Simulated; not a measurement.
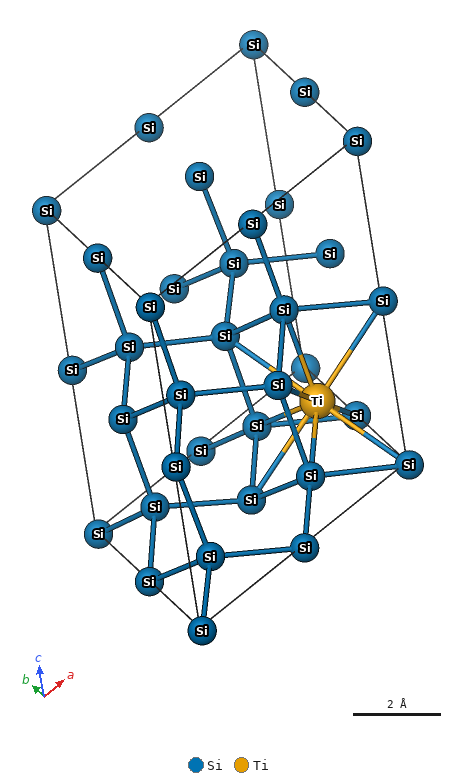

Fig. 1: The starting structure (ball-and-stick view of the cell of the calculation, seen slightly off an axis). An atom can appear more than once, as a periodic image. Near neighbours in the periodic cell (some may lie outside the picture): Si has 4 Si at 2.27 to 2.40 Å and 1 Ti at 2.42 to 2.76 Å; Si has 4 Si at 2.27 to 2.34 Å; Ti has 10 Si at 2.42 to 2.76 Å.

## Molecular dynamics, with input and output: TiSi$_{16}$ (part 1 of 2)

TiSi$_{16}$ (defect cell, 17 atoms in the cell), computed with DFT PBE, scalar-relativistic, plane waves, PAW, PAW set soft_1, no spin polarisation.

One setting was made poor on purpose. It belongs to a series of runs on one base structure; here: dynamics from the start.

Input file
```yaml
accuracy: low
crystal:
  lattice:
    - [0.0, 5.43, 5.43]
    - [5.43, 0.0, 5.43]
    - [5.43, 5.43, 0.0]
  atoms:
    - { symbol: Si, position: [0.00730023, -0.00137, -0.01309431] }
    - { symbol: Si, position: [0.14100173, 0.12416851, 0.11040174] }
    - { symbol: Si, position: [0.00815877, -0.00040726, 0.49235553] }
    - { symbol: Si, position: [0.12739967, 0.13154764, 0.61391827] }
    - { symbol: Si, position: [0.00719217, 0.50692287, -0.01305197] }
    - { symbol: Si, position: [0.12672687, 0.62610281, 0.12077936] }
    - { symbol: Si, position: [0.00315724, 0.50242939, 0.49165331] }
    - { symbol: Si, position: [0.12733264, 0.62682891, 0.61396357] }
    - { symbol: Si, position: [0.50457032, 0.00436798, -0.01341087] }
    - { symbol: Si, position: [0.62460055, 0.12402137, 0.11048327] }
    - { symbol: Si, position: [0.50015015, -0.00050519, 0.4923539] }
    - { symbol: Si, position: [0.62543231, 0.12520576, 0.62403851] }
    - { symbol: Si, position: [0.49930281, 0.50678515, -0.01300612] }
    - { symbol: Si, position: [0.62449498, 0.64079341, 0.11053649] }
    - { symbol: Si, position: [0.5000825, 0.50784701, 0.49234331] }
    - { symbol: Si, position: [0.63226912, 0.62674084, 0.61401093] }
    - { symbol: Ti, position: [0.75417064, 0.2538276, 0.23801049] }
basis:
  ecutwfc: 420.0
kpoints:
  mp_grid: { grid: [2, 2, 2] }
hamiltonian:
  xc: pbe
  pseudopotentials: { kind: paw, paw: { folder: soft_1 } }
scf:
  occupations: { method: fermi_dirac, width: 0.002 }
  lower_state_search: "off"
  max_iter: 65
md:
  timestep: 3.0
  n_steps: 130
  ensemble: nvt_langevin
  temperature: 600.0
  initial_velocities: maxwell_boltzmann
  seed: 845926
  friction: 0.02
```

Run on 1 thread of Arm Neoverse V2, 24 GiB of memory available, shared host.

Launch command:
```bash
dft run input.yaml --threads 1 --pin off --max-ram 3072MiB --backend cpu --events-out ev --progress --plain --runs-dir out
```

Output
```
Warning: md: disabling space-group detection — thermal motion breaks the input geometry's symmetry, so no spatial operation reduces the k-mesh or symmetrises the density; time reversal is kept, so that k and −k are solved as one point where they differ and the mesh holds both, and exact exchange and, on two spinor components, a DFT+U term hold to it where the run has them: on two components no moment then forms, and a state that bears one, which a typed moment (crystal.atoms[].spin; refused beside efield: under a hybrid functional) reaches, can lie lower, under hf by electronvolts; crystal.symmetry.detect: false (a key that needs symmetry detection or time reversal refuses this as the deck is read) with time_reversal: false beside it drops time reversal too
Engine: dft, aarch64-unknown-linux-gnu
Pseudopotentials: kind: paw
Pseudopotential: Si, paw, valence charge 4, recommended cutoff 420 eV (normal), [file]
Pseudopotential: Ti, paw, valence charge 12, recommended cutoff 420 eV (normal), [file]
Functional definition: PBE
  parameter kappa = 0.804
  parameter beta = 0.06672455060314922
  exchange = pbe_x(kappa = kappa, mu = beta*pi^2/3)
  correlation = pbe_c(beta = beta)
Crystal: 17 atoms, lattice volume = 320.206 Å³
Basis set: ecut = 420 eV, 6231 PW (Γ), exchange–correlation on 108×108×108 points (8 copies of the dense FFT grid, shifted against one another)
Bands: 55, of which v1, the nominal top of the filled ones, is band 38 counted from 1 (37 counted from 0)
Symmetry: 1 space group operations
k-points: 8
Non-local potential: Si, projectors of the file, l = 0: 2, l = 1: 2, l = 2: 1
Non-local potential: Ti, projectors of the file, l = 0: 3, l = 1: 2, l = 2: 3, l = 3: 1
PAW form: soft (Blöchl's): semilocal exchange-correlation on the pseudo side does not see the compensation charge
PAW one-centre angular grid: Si, 110 points (default); XC on 64 Gauss nodes
PAW one-centre angular grid: Ti, 590 points (default); XC on 64 Gauss nodes
Initial density: superposition of atomic densities (chi_scale 0.1, normalization cell, long waves kept (reshape's long-wave potential 0.02 eV rms))
Initial wavefunctions: pseudopotential atomic-orbital guess
Functional: x = pbe(κ = 0.804, μ = 0.2195149727645171), c = pbe(β = 0.06672455060314922)
SCF iter   1: F=—  HF=-12676.392770 eV  |F-HF|=—  |Δ(HF+E_count)|=         —  Δρ=9.06e-2  dr2=6.95e1  ethr=3.10e-3  ⟨swp⟩=7.2  Hψ=2208  notcnv=0  defer=39
preconditioner: auto → Resta (q_TF=auto, 2.147 Å⁻¹)  ε∞=6.1  [insulator: Δε(μ)=0.009 eV  Ē_g=7.568 eV  σ=0.002 eV  W_gap=0.51  n_scr=58 (ndim 8)  ℏωp=17.1 eV  f_vac=0.000  D(μ)=154.58/eV (n_scr^D=4476)  ε∞_Penn≈6.1]
SCF iter   2: F=—  HF=-12671.642809 eV  |F-HF|=—  |Δ(HF+E_count)|=    4.75e0  Δρ=4.09e-2  dr2=1.35e1  ethr=3.10e-3  ⟨swp⟩=3.2  Hψ=764  notcnv=0  defer=67
SCF iter   3: F=—  HF=-12670.255012 eV  |F-HF|=—  |Δ(HF+E_count)|=    1.39e0  Δρ=9.43e-3  dr2=3.05e-1  ethr=3.10e-3  ⟨swp⟩=3.0  Hψ=740  notcnv=0  defer=73
SCF iter   4: F=—  HF=-12670.205179 eV  |F-HF|=—  |Δ(HF+E_count)|=   4.98e-2  Δρ=3.02e-3  dr2=4.17e-2  ethr=4.02e-4  ⟨swp⟩=2.6  Hψ=664  notcnv=0  defer=69
SCF iter   5: F=—  HF=-12670.208513 eV  |F-HF|=—  |Δ(HF+E_count)|=   3.33e-3  Δρ=1.77e-3  dr2=8.94e-3  ethr=5.49e-5  ⟨swp⟩=3.2  Hψ=743  notcnv=0  defer=69
SCF iter   6: F=—  HF=-12670.208706 eV  |F-HF|=—  |Δ(HF+E_count)|=   1.93e-4  Δρ=9.81e-4  dr2=4.15e-3  ethr=1.18e-5  ⟨swp⟩=2.2  Hψ=742  notcnv=0  defer=69
SCF iter   7: F=—  HF=-12670.209458 eV  |F-HF|=—  |Δ(HF+E_count)|=   7.51e-4  Δρ=1.35e-3  dr2=7.53e-3  ethr=5.46e-6  ⟨swp⟩=3.9  Hψ=734  notcnv=0  defer=69
SCF iter   8: F=—  HF=-12670.208921 eV  |F-HF|=—  |Δ(HF+E_count)|=   5.37e-4  Δρ=6.58e-4  dr2=2.00e-3  ethr=5.46e-6  ⟨swp⟩=1.6  Hψ=388  notcnv=0  defer=69
SCF iter   9: F=—  HF=-12670.208800 eV  |F-HF|=—  |Δ(HF+E_count)|=   1.20e-4  Δρ=1.75e-4  dr2=1.16e-4  ethr=2.63e-6  ⟨swp⟩=1.5  Hψ=375  notcnv=0  defer=69
SCF iter  10: F=—  HF=-12670.208803 eV  |F-HF|=—  |Δ(HF+E_count)|=   2.89e-6  Δρ=6.14e-5  dr2=1.03e-5  ethr=1.52e-7  ⟨swp⟩=2.0  Hψ=418  notcnv=0  defer=69
SCF iter  11: F=—  HF=-12670.208717 eV  |F-HF|=—  |Δ(HF+E_count)|=   8.59e-5  Δρ=1.65e-5  dr2=1.33e-6  ethr=1.36e-8  ⟨swp⟩=1.1  Hψ=478  notcnv=0  defer=69
SCF iter  12: F=—  HF=-12670.208718 eV  |F-HF|=—  |Δ(HF+E_count)|=   2.05e-7  Δρ=1.41e-5  dr2=8.97e-7  ethr=1.75e-9  ⟨swp⟩=2.0  Hψ=514  notcnv=0  defer=69
SCF iter  13: F=—  HF=-12670.208718 eV  |F-HF|=—  |Δ(HF+E_count)|=   3.39e-8  Δρ=6.04e-6  dr2=1.73e-7  ethr=1.18e-9  ⟨swp⟩=1.0  Hψ=371  notcnv=0  defer=69
SCF iter  14: F=-12670.208718 eV  HF=-12670.208718 eV  |F-HF|=5.15e-10  |Δ(HF+E_count)|=   5.73e-9  Δρ=8.60e-7  dr2=2.95e-9  ethr=2.24e-11  ⟨swp⟩=3.8  Hψ=1431  notcnv=0
SCF 1 converged in 14 iterations: F = -12670.208718 eV  dr2 = 2.95e-9
  greatest PAW one-centre occupation: 0.999 electrons in one spin orbital (limit 2), on the Ti atom at site 16 (counted from 0), in its partial waves of l = 0
md step     0: t =     0.00 fs  T =   564.7 K  F+E_penalty+E_count = -12670.20871762 eV  E_kin = 1.240896 eV  (14 SCF iters)
Initial density: handed on by an earlier stage of this run
Initial wavefunctions: those handed on with the density
iter 1 solved again at ethr=3.97e-5 eV; its pass at ethr=3.10e-3 eV (dr2=3.02e-2 eV) is discarded
SCF iter   1: F=—  HF=-12670.169106 eV  |F-HF|=—  |Δ(HF+E_count)|=         —  Δρ=2.55e-3  dr2=3.21e-2  ethr=3.97e-5  ⟨swp⟩=8.0  Hψ=2387  notcnv=0  defer=7
preconditioner: auto → Resta (q_TF=auto, 2.147 Å⁻¹)  ε∞=6.1  [insulator: Δε(μ)=0.006 eV  Ē_g=7.562 eV  σ=0.002 eV  W_gap=0.62  n_scr=58 (ndim 8)  ℏωp=17.1 eV  f_vac=0.000  D(μ)=48.86/eV (n_scr^D=748)  ε∞_Penn≈6.1]
SCF iter   2: F=—  HF=-12670.163189 eV  |F-HF|=—  |Δ(HF+E_count)|=   5.92e-3  Δρ=1.26e-3  dr2=6.33e-3  ethr=3.97e-5  ⟨swp⟩=3.2  Hψ=558  notcnv=0  defer=7
SCF iter   3: F=—  HF=-12670.162371 eV  |F-HF|=—  |Δ(HF+E_count)|=   8.17e-4  Δρ=6.31e-4  dr2=1.59e-3  ethr=8.33e-6  ⟨swp⟩=6.2  Hψ=872  notcnv=0  defer=15
SCF iter   4: F=—  HF=-12670.162414 eV  |F-HF|=—  |Δ(HF+E_count)|=   4.31e-5  Δρ=5.52e-4  dr2=1.27e-3  ethr=2.09e-6  ⟨swp⟩=5.0  Hψ=899  notcnv=0  defer=12
SCF iter   5: F=—  HF=-12670.162292 eV  |F-HF|=—  |Δ(HF+E_count)|=   1.23e-4  Δρ=1.99e-4  dr2=1.74e-4  ethr=1.67e-6  ⟨swp⟩=1.6  Hψ=451  notcnv=0  defer=12
SCF iter   6: F=—  HF=-12670.162275 eV  |F-HF|=—  |Δ(HF+E_count)|=   1.70e-5  Δρ=4.16e-5  dr2=5.30e-6  ethr=2.29e-7  ⟨swp⟩=3.9  Hψ=509  notcnv=0  defer=12
SCF iter   7: F=—  HF=-12670.162185 eV  |F-HF|=—  |Δ(HF+E_count)|=   8.93e-5  Δρ=1.53e-5  dr2=1.07e-6  ethr=6.97e-9  ⟨swp⟩=2.4  Hψ=748  notcnv=0  defer=12
SCF iter   8: F=—  HF=-12670.162185 eV  |F-HF|=—  |Δ(HF+E_count)|=   6.60e-8  Δρ=3.99e-6  dr2=6.35e-8  ethr=1.41e-9  ⟨swp⟩=1.5  Hψ=498  notcnv=0  defer=12
SCF iter   9: F=-12670.162185 eV  HF=-12670.162186 eV  |F-HF|=4.37e-9  |Δ(HF+E_count)|=   3.07e-8  Δρ=1.50e-6  dr2=1.47e-8  ethr=2.24e-11  ⟨swp⟩=5.1  Hψ=1410  notcnv=0
SCF 2 converged in 9 iterations: F = -12670.162185 eV  dr2 = 1.47e-8
md step     1: t =     3.00 fs  T =   699.8 K  F+E_penalty+E_count = -12670.16218550 eV  E_kin = 1.537690 eV  (9 SCF iters)
[... from here on the SCF iterations and repeated set-up lines of each step are left out, up to the last step ...]
md step     2: t =     6.00 fs  T =   686.0 K  F+E_penalty+E_count = -12670.02665743 eV  E_kin = 1.507406 eV  (10 SCF iters)
md step     3: t =     9.00 fs  T =   567.0 K  F+E_penalty+E_count = -12669.84407397 eV  E_kin = 1.245999 eV  (8 SCF iters)
md step     4: t =    12.00 fs  T =   631.4 K  F+E_penalty+E_count = -12669.66383160 eV  E_kin = 1.387426 eV  (8 SCF iters)
md step     5: t =    15.00 fs  T =   557.0 K  F+E_penalty+E_count = -12669.50624055 eV  E_kin = 1.223881 eV  (8 SCF iters)
md step     6: t =    18.00 fs  T =   503.9 K  F+E_penalty+E_count = -12669.38486516 eV  E_kin = 1.107305 eV  (8 SCF iters)
md step     7: t =    21.00 fs  T =   436.9 K  F+E_penalty+E_count = -12669.31426115 eV  E_kin = 0.960159 eV  (7 SCF iters)
md step     8: t =    24.00 fs  T =   480.8 K  F+E_penalty+E_count = -12669.30463207 eV  E_kin = 1.056441 eV  (8 SCF iters)
md step     9: t =    27.00 fs  T =   460.8 K  F+E_penalty+E_count = -12669.34494038 eV  E_kin = 1.012474 eV  (7 SCF iters)
md step    10: t =    30.00 fs  T =   618.2 K  F+E_penalty+E_count = -12669.41668960 eV  E_kin = 1.358502 eV  (10 SCF iters)
md step    11: t =    33.00 fs  T =   646.0 K  F+E_penalty+E_count = -12669.48759588 eV  E_kin = 1.419435 eV  (9 SCF iters)
md step    12: t =    36.00 fs  T =   628.9 K  F+E_penalty+E_count = -12669.50372289 eV  E_kin = 1.381858 eV  (8 SCF iters)
md step    13: t =    39.00 fs  T =   600.2 K  F+E_penalty+E_count = -12669.44422662 eV  E_kin = 1.318806 eV  (9 SCF iters)
md step    14: t =    42.00 fs  T =   545.5 K  F+E_penalty+E_count = -12669.32576703 eV  E_kin = 1.198704 eV  (9 SCF iters)
md step    15: t =    45.00 fs  T =   512.3 K  F+E_penalty+E_count = -12669.20970047 eV  E_kin = 1.125682 eV  (6 SCF iters)
md step    16: t =    48.00 fs  T =   501.1 K  F+E_penalty+E_count = -12669.12970124 eV  E_kin = 1.101059 eV  (7 SCF iters)
md step    17: t =    51.00 fs  T =   434.8 K  F+E_penalty+E_count = -12669.06025255 eV  E_kin = 0.955408 eV  (6 SCF iters)
md step    18: t =    54.00 fs  T =   453.0 K  F+E_penalty+E_count = -12668.99154244 eV  E_kin = 0.995511 eV  (6 SCF iters)
md step    19: t =    57.00 fs  T =   428.9 K  F+E_penalty+E_count = -12668.92994395 eV  E_kin = 0.942418 eV  (7 SCF iters)
md step    20: t =    60.00 fs  T =   496.7 K  F+E_penalty+E_count = -12668.90267872 eV  E_kin = 1.091554 eV  (10 SCF iters)
md step    21: t =    63.00 fs  T =   542.7 K  F+E_penalty+E_count = -12668.89948423 eV  E_kin = 1.192485 eV  (8 SCF iters)
md step    22: t =    66.00 fs  T =   507.0 K  F+E_penalty+E_count = -12668.89196923 eV  E_kin = 1.114122 eV  (7 SCF iters)
md step    23: t =    69.00 fs  T =   508.4 K  F+E_penalty+E_count = -12668.88508268 eV  E_kin = 1.117186 eV  (7 SCF iters)
md step    24: t =    72.00 fs  T =   443.1 K  F+E_penalty+E_count = -12668.86738458 eV  E_kin = 0.973666 eV  (8 SCF iters)
md step    25: t =    75.00 fs  T =   421.6 K  F+E_penalty+E_count = -12668.83610345 eV  E_kin = 0.926526 eV  (7 SCF iters)
md step    26: t =    78.00 fs  T =   495.3 K  F+E_penalty+E_count = -12668.79662530 eV  E_kin = 1.088288 eV  (7 SCF iters)
md step    27: t =    81.00 fs  T =   442.3 K  F+E_penalty+E_count = -12668.75302207 eV  E_kin = 0.972012 eV  (8 SCF iters)
md step    28: t =    84.00 fs  T =   451.3 K  F+E_penalty+E_count = -12668.73578772 eV  E_kin = 0.991777 eV  (9 SCF iters)
md step    29: t =    87.00 fs  T =   474.4 K  F+E_penalty+E_count = -12668.74953808 eV  E_kin = 1.042492 eV  (8 SCF iters)
md step    30: t =    90.00 fs  T =   534.1 K  F+E_penalty+E_count = -12668.80444130 eV  E_kin = 1.173653 eV  (8 SCF iters)
md step    31: t =    93.00 fs  T =   597.7 K  F+E_penalty+E_count = -12668.87904210 eV  E_kin = 1.313326 eV  (9 SCF iters)
md step    32: t =    96.00 fs  T =   625.7 K  F+E_penalty+E_count = -12668.94727268 eV  E_kin = 1.375019 eV  (8 SCF iters)
md step    33: t =    99.00 fs  T =   586.4 K  F+E_penalty+E_count = -12668.99465563 eV  E_kin = 1.288632 eV  (8 SCF iters)
md step    34: t =   102.00 fs  T =   580.1 K  F+E_penalty+E_count = -12668.98435459 eV  E_kin = 1.274817 eV  (9 SCF iters)
md step    35: t =   105.00 fs  T =   586.5 K  F+E_penalty+E_count = -12668.93554491 eV  E_kin = 1.288734 eV  (8 SCF iters)
md step    36: t =   108.00 fs  T =   532.0 K  F+E_penalty+E_count = -12668.88957767 eV  E_kin = 1.169098 eV  (8 SCF iters)
md step    37: t =   111.00 fs  T =   509.0 K  F+E_penalty+E_count = -12668.83462884 eV  E_kin = 1.118445 eV  (7 SCF iters)
md step    38: t =   114.00 fs  T =   429.1 K  F+E_penalty+E_count = -12668.77049581 eV  E_kin = 0.942966 eV  (10 SCF iters)
md step    39: t =   117.00 fs  T =   487.5 K  F+E_penalty+E_count = -12668.74241144 eV  E_kin = 1.071323 eV  (9 SCF iters)
md step    40: t =   120.00 fs  T =   495.9 K  F+E_penalty+E_count = -12668.72359257 eV  E_kin = 1.089637 eV  (10 SCF iters)
md step    41: t =   123.00 fs  T =   564.1 K  F+E_penalty+E_count = -12668.72584237 eV  E_kin = 1.239462 eV  (7 SCF iters)
md step    42: t =   126.00 fs  T =   532.9 K  F+E_penalty+E_count = -12668.75952869 eV  E_kin = 1.171012 eV  (7 SCF iters)
md step    43: t =   129.00 fs  T =   492.0 K  F+E_penalty+E_count = -12668.78887006 eV  E_kin = 1.081065 eV  (6 SCF iters)
md step    44: t =   132.00 fs  T =   420.2 K  F+E_penalty+E_count = -12668.81665760 eV  E_kin = 0.923410 eV  (6 SCF iters)
md step    45: t =   135.00 fs  T =   424.9 K  F+E_penalty+E_count = -12668.85756933 eV  E_kin = 0.933583 eV  (6 SCF iters)
md step    46: t =   138.00 fs  T =   419.6 K  F+E_penalty+E_count = -12668.90243243 eV  E_kin = 0.921946 eV  (6 SCF iters)
md step    47: t =   141.00 fs  T =   468.7 K  F+E_penalty+E_count = -12668.93757885 eV  E_kin = 1.029922 eV  (5 SCF iters)
md step    48: t =   144.00 fs  T =   501.6 K  F+E_penalty+E_count = -12668.98029284 eV  E_kin = 1.102165 eV  (5 SCF iters)
md step    49: t =   147.00 fs  T =   570.8 K  F+E_penalty+E_count = -12669.03583561 eV  E_kin = 1.254296 eV  (5 SCF iters)
md step    50: t =   150.00 fs  T =   547.2 K  F+E_penalty+E_count = -12669.06940489 eV  E_kin = 1.202339 eV  (7 SCF iters)
md step    51: t =   153.00 fs  T =   489.6 K  F+E_penalty+E_count = -12669.08306022 eV  E_kin = 1.075798 eV  (5 SCF iters)
md step    52: t =   156.00 fs  T =   479.7 K  F+E_penalty+E_count = -12669.08930909 eV  E_kin = 1.054197 eV  (5 SCF iters)
md step    53: t =   159.00 fs  T =   408.7 K  F+E_penalty+E_count = -12669.10920499 eV  E_kin = 0.898047 eV  (6 SCF iters)
md step    54: t =   162.00 fs  T =   466.7 K  F+E_penalty+E_count = -12669.14266084 eV  E_kin = 1.025496 eV  (5 SCF iters)
md step    55: t =   165.00 fs  T =   531.6 K  F+E_penalty+E_count = -12669.16907815 eV  E_kin = 1.168250 eV  (6 SCF iters)
md step    56: t =   168.00 fs  T =   505.5 K  F+E_penalty+E_count = -12669.17898674 eV  E_kin = 1.110821 eV  (9 SCF iters)
md step    57: t =   171.00 fs  T =   586.6 K  F+E_penalty+E_count = -12669.16324740 eV  E_kin = 1.289000 eV  (10 SCF iters)
md step    58: t =   174.00 fs  T =   573.1 K  F+E_penalty+E_count = -12669.10714473 eV  E_kin = 1.259421 eV  (8 SCF iters)
md step    59: t =   177.00 fs  T =   537.4 K  F+E_penalty+E_count = -12669.05312065 eV  E_kin = 1.180912 eV  (10 SCF iters)
md step    60: t =   180.00 fs  T =   539.0 K  F+E_penalty+E_count = -12669.00499467 eV  E_kin = 1.184311 eV  (10 SCF iters)
md step    61: t =   183.00 fs  T =   525.7 K  F+E_penalty+E_count = -12668.94590803 eV  E_kin = 1.155142 eV  (10 SCF iters)
md step    62: t =   186.00 fs  T =   482.9 K  F+E_penalty+E_count = -12668.89059450 eV  E_kin = 1.061176 eV  (9 SCF iters)
md step    63: t =   189.00 fs  T =   585.8 K  F+E_penalty+E_count = -12668.87051119 eV  E_kin = 1.287239 eV  (9 SCF iters)
md step    64: t =   192.00 fs  T =   526.9 K  F+E_penalty+E_count = -12668.88477922 eV  E_kin = 1.157794 eV  (7 SCF iters)
md step    65: t =   195.00 fs  T =   582.0 K  F+E_penalty+E_count = -12668.91339838 eV  E_kin = 1.278881 eV  (8 SCF iters)
md step    66: t =   198.00 fs  T =   519.1 K  F+E_penalty+E_count = -12668.91685770 eV  E_kin = 1.140641 eV  (7 SCF iters)
md step    67: t =   201.00 fs  T =   492.0 K  F+E_penalty+E_count = -12668.89623319 eV  E_kin = 1.081170 eV  (6 SCF iters)
md step    68: t =   204.00 fs  T =   481.3 K  F+E_penalty+E_count = -12668.89575908 eV  E_kin = 1.057647 eV  (6 SCF iters)
md step    69: t =   207.00 fs  T =   496.4 K  F+E_penalty+E_count = -12668.93249131 eV  E_kin = 1.090860 eV  (6 SCF iters)
md step    70: t =   210.00 fs  T =   519.4 K  F+E_penalty+E_count = -12668.97070345 eV  E_kin = 1.141442 eV  (10 SCF iters)
md step    71: t =   213.00 fs  T =   567.5 K  F+E_penalty+E_count = -12669.01649868 eV  E_kin = 1.247021 eV  (8 SCF iters)
md step    72: t =   216.00 fs  T =   581.5 K  F+E_penalty+E_count = -12669.08487745 eV  E_kin = 1.277808 eV  (8 SCF iters)
md step    73: t =   219.00 fs  T =   633.0 K  F+E_penalty+E_count = -12669.15043201 eV  E_kin = 1.390917 eV  (7 SCF iters)
md step    74: t =   222.00 fs  T =   703.3 K  F+E_penalty+E_count = -12669.20720871 eV  E_kin = 1.545537 eV  (8 SCF iters)
md step    75: t =   225.00 fs  T =   772.3 K  F+E_penalty+E_count = -12669.23864582 eV  E_kin = 1.697165 eV  (7 SCF iters)
md step    76: t =   228.00 fs  T =   693.3 K  F+E_penalty+E_count = -12669.21914858 eV  E_kin = 1.523364 eV  (8 SCF iters)
```

Time and hardware: the PBE dynamics run behind this (17 atoms in its input) needed 15 min (wall time) on one thread of Arm Neoverse V2. The machine was shared with other jobs. The program was a development build.
